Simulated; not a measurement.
# Calculations on SiH$_{3}$ClF$_{2}$

## 1. Relaxation

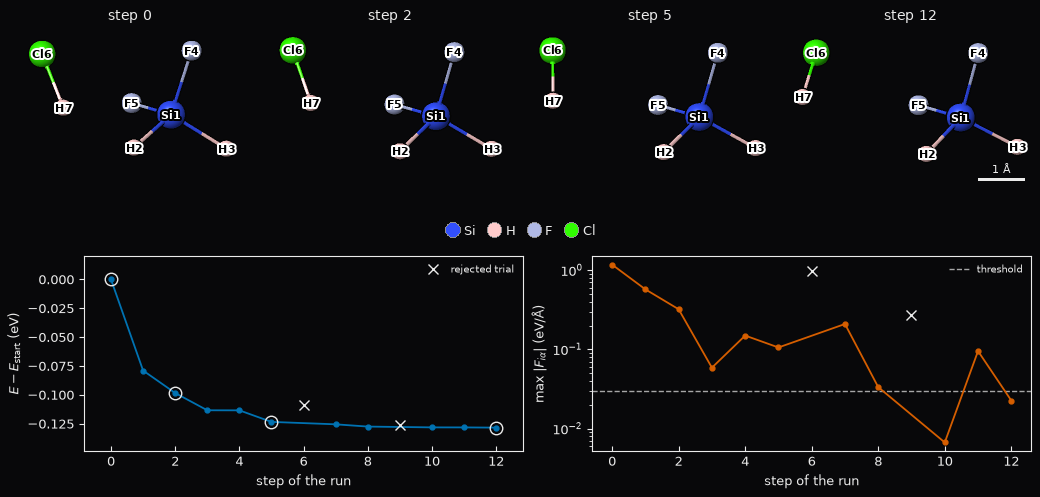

Frames of a relaxation of SiH3ClF2, marked on the history of the run. A ball-and-stick model, seen at a tilt.

The run was meant to prepare an end point of a later path (reaction) calculation, from a guessed geometry; whether the relaxed structure still is that end point isn't judged here.

Method: RKS PBE0/def2-SVP. Set-up: no spin polarisation; force threshold 0.03 eV/Å; at most 50 steps.

Q: Describe the path.

A: After 10 accepted moves (12 points after the start) the energy has fallen by 0.128 eV. The largest force component goes from 1.2 to 0.023 eV/Å. The line search rejected the trial steps at points 6, 9 of the run, counted from 0. The forces were under the threshold at step 10 (counted from 0), but the run went on from there. The largest move after the best rigid fit is that of H7, 1.04 Å. By element the largest moves are H 1.04 Å, Si 0.25 Å, F 0.17 Å, Cl 0.15 Å. Some distances before and after: Cl6–H7 1.330 → 1.286 Å, Si1–H2 1.470 → 1.480 Å. From step 0 to 2: H7 moves most (0.32 Å), energy −0.098 eV. From step 2 to 5: H7 moves most (0.46 Å), energy −0.025 eV. From step 5 to 12: H7 moves most (0.27 Å), energy −0.005 eV.

## 2. Relaxation

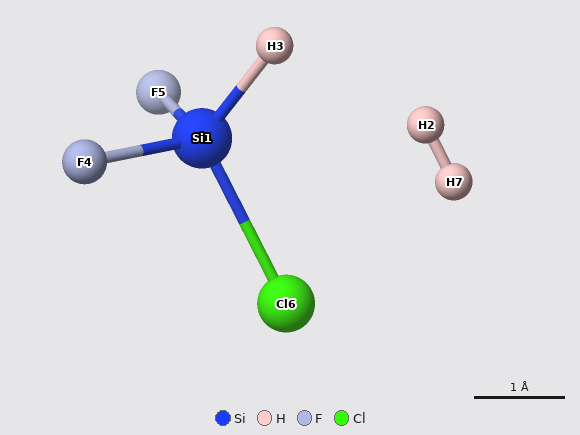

Starting structure of SiH$_{3}$ClF$_{2}$. The picture is a ball-and-stick view, seen at a tilt.

The run was meant to prepare an end point of a later path (reaction) calculation, from a guessed geometry; whether the relaxed structure still is that end point isn't judged here.

Theory: RKS PBE0/def2-SVP.

The input:
```yaml
crystal:
  periodic: [false, false, false]
  atoms:
    - { symbol: Si, position_ang: [-0.508677, 2.0e-06, -0.381611] }
    - { symbol: H, position_ang: [0.179424, -0.000119, 2.205348] }
    - { symbol: H, position_ang: [0.752581, 1.1e-05, 0.361532] }
    - { symbol: F, position_ang: [-0.566334, 1.290092, -1.329507] }
    - { symbol: F, position_ang: [-0.566314, -1.290082, -1.329516] }
    - { symbol: Cl, position_ang: [-2.250086, -1.9e-05, 0.779678] }
    - { symbol: H, position_ang: [-0.421694, 0.000115, 2.596676] }
basis:
  gaussian: { orbitals: def2-SVP }
hamiltonian:
  xc: pbe0
relax:
  f_tol: 0.03
  max_steps: 50
```

Run as
```bash
dft run input.yaml --threads 1 --pin off --max-ram 2048MiB --backend cpu --events-out ev --progress --plain --runs-dir out
```

### Where does the relaxation end?

The largest move after the best rigid fit is that of H2, 1.19 Å. Largest moves by element: H 1.19 Å, F 0.33 Å, Si 0.33 Å, Cl 0.27 Å. Some distances before and after: Si1–Cl6 2.093 → 2.034 Å, H2–H7 0.717 → 0.761 Å, Si1–H3 1.464 → 1.470 Å. Bond angles that change, for instance: H3–Si1–Cl6 115.8° → 111.9°. The energy falls by 30.7 kJ/mol in 13 geometry steps. The largest force component goes from 1.6 to 0.008 eV/Å. The forces were under the threshold at step 8 (counted from 0), but the run went on from there.

History of the run:

```csv
step,"E − E(0), kJ/mol","largest force component, eV/Å"
0,0.00,1.5621
1,-18.27,0.2489
2,-24.74,0.1878
3,-28.06,0.1013
4,-29.11,0.0940
5,-29.29,0.1221
6,-29.49,0.1414
7,-29.69,0.2386
8,-30.38,0.0200
9,-30.42,0.3188
10,-30.67,0.0388
11,-30.70,0.0050
12,-30.72,0.0360
13,-30.72,0.0080
```

The structure at the end:

```xyz
7

Si   -0.5856    0.0000   -0.6984
H     0.3274    0.0000    3.3880
H     0.6680    0.0000    0.0689
F    -0.6514    1.2929   -1.6446
F    -0.6514   -1.2929   -1.6446
Cl   -2.2172    0.0000    0.5157
H    -0.2709    0.0000    2.9175
```

The end point in the same view:

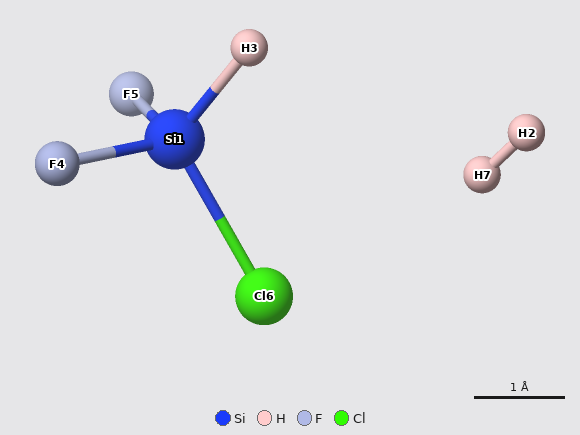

## 3. Path

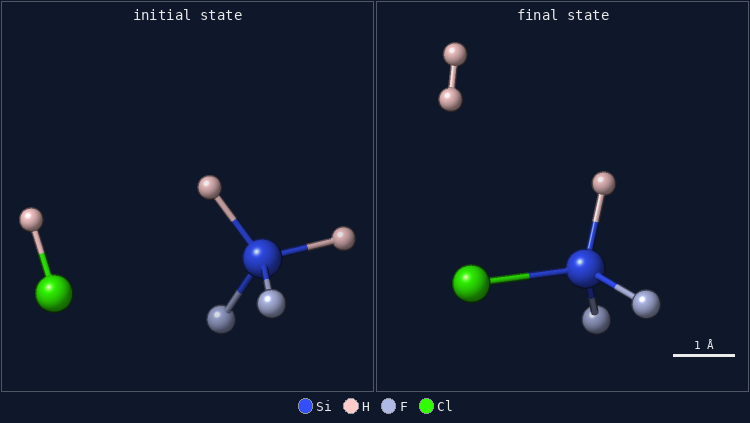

The two relaxed end points of a path for SiH3ClF2, made up at the start of SiH$_{2}$F$_{2}$ and HCl. A ball-and-stick model, seen at a tilt.

Computed with RKS PBE0/def2-SVP.

Set-up: 5 movable images; climbing image; force threshold 0.05 eV/Å; iteration limit 60.

Start:
```xyz
7

Si    0.4339    0.0000   -0.2133
H     0.4158    0.0000    1.2664
H     1.7974    0.0000   -0.7929
F    -0.3386    1.3057   -0.7544
F    -0.3386   -1.3057   -0.7544
Cl   -2.8924    0.0000    1.4701
H    -2.4586    0.0000    2.6811
```

End:
```xyz
7

Si   -0.4118    0.0000   -0.7008
H    -0.1433    0.0000    3.4777
H     0.7077    0.0000    0.2515
F    -0.3301    1.2929   -1.6458
F    -0.3301   -1.2929   -1.6458
Cl   -2.2119    0.0000    0.2457
H    -0.6614    0.0000    2.9202
```

Q: Predict the minimum-energy path and its barrier.

A: The highest point, image 3, lies 149.7 kJ/mol above the start and 226.3 kJ/mol above the end; the end is at −76.6 kJ/mol relative to the start. Breaking: Cl6–H7 (1.29 → 1.61 at the top → 3.09 Å), Si1–H2 (1.48 → 1.68 at the top → 4.19 Å). Forming: H2–H7 (3.20 → 0.97 at the top → 0.76 Å), Si1–Cl6 (3.73 → 2.40 at the top → 2.03 Å). The band is converged. At the top, the vibrational analysis gives one imaginary mode (977i cm⁻¹), as a transition state must have.

Energies of the converged images:

```json
{"image": "0", "path (Å)": "0.00", "E (kJ/mol)": "0.0"}
{"image": "1", "path (Å)": "0.84", "E (kJ/mol)": "3.0"}
{"image": "2", "path (Å)": "1.69", "E (kJ/mol)": "30.7"}
{"image": "3", "path (Å)": "2.53", "E (kJ/mol)": "149.7"}
{"image": "4", "path (Å)": "3.53", "E (kJ/mol)": "8.2"}
{"image": "5", "path (Å)": "4.53", "E (kJ/mol)": "-68.2"}
{"image": "6", "path (Å)": "5.53", "E (kJ/mol)": "-76.6"}
```

The geometry at the top of the path:

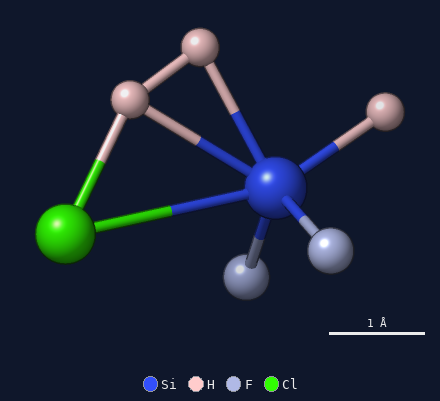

Limits of the set-up: the start holds two separate molecules, 3.2 Å apart at their closest, whose relative position is a soft coordinate and is computed without a dispersion correction.

Wall time of the runs: PBE0/def2-SVP relaxation (2 runs, 7 atoms), 38 to 44 s each; PBE0/def2-SVP vibrational analysis, 52 s; PBE0/def2-SVP path search (7 atoms), 3 min. They ran on one thread of Arm Neoverse V1. This isn't a like-for-like benchmark. The hosts were shared, and the program was a development build.
